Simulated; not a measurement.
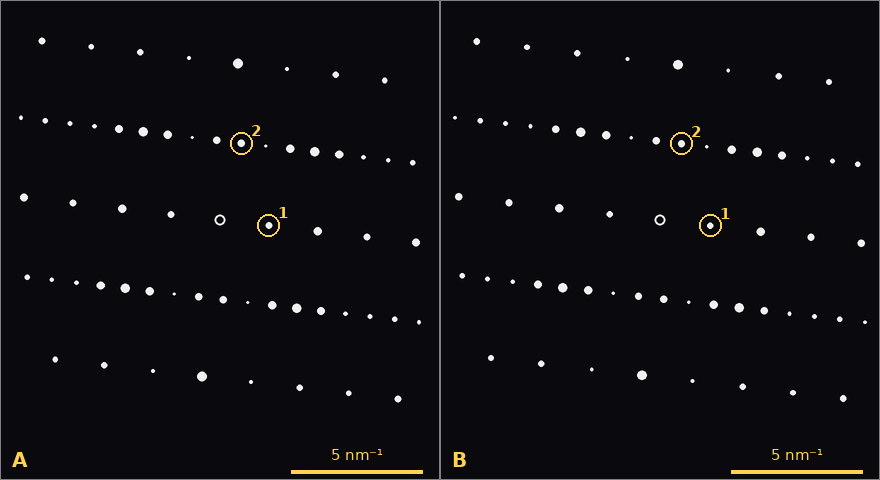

Kinematic electron diffraction patterns (120 kV, B = 0.5 Å², same scale) along [101] of the run's own cell, for the start and the end of one relaxation of SiGe2 with the program, DFT PBE, scalar-relativistic, plane waves, PAW. k mesh 16×16×16. The start is a generated model structure, and the relaxation ends in the nearest stationary point of its symmetry, not necessarily the ground state. Spot 1 is -2 -2 2 and spot 2 is 0 -1 0 in both.

Start structure:

```
CELL_PARAMETERS angstrom
-1.66384 1.66384 10.27234
1.66384 -1.66384 10.27234
1.66384 1.66384 -10.27234
ATOMIC_POSITIONS crystal
Si 0.00000 0.00000 0.00000
Si 0.75000 0.25000 0.50000
Ge 0.43168 0.43168 0.00000
Ge 0.18168 0.68168 0.50000
Ge 0.31832 0.81832 0.50000
Ge 0.56832 0.56832 0.00000
```

Which pattern belongs to the start structure, and which to the relaxed one?

Answer. B is the start: its cell gives d(1) = 5.136 Å, d(2) = 3.285 Å and an angle of 80.8°. A is the relaxed structure, with d(1) = 5.280 Å (+2.8 %), d(2) = 3.265 Å (-0.6 %) and 81.1°.

Summarise the relaxation behind the change.

Answer. The volume changed by +1.4 % to 19.22 Å³ an atom; with the mean shift removed, the atoms moved by up to 0.03 Å relative to the cell; the space group stayed I4_1/amd (No. 141); the free energy fell by 2.1 meV an atom. Relaxed cell: a = 10.816 Å, b = 10.816 Å, c = 10.816 Å, α = 162.43°, β = 162.43°, γ = 24.95°.

Timing: the PBE cell relaxation behind this (6 atoms in its input) needed 14 min on one thread of AMD EPYC 7R43 (Zen 3), with a peak memory of 1.3 GiB. Command: `dft run input.yaml --threads 1 --pin off --max-ram 2560MiB --backend cpu --events-out ev --progress --plain --runs-dir out`. The host was shared, and the program was a development build.
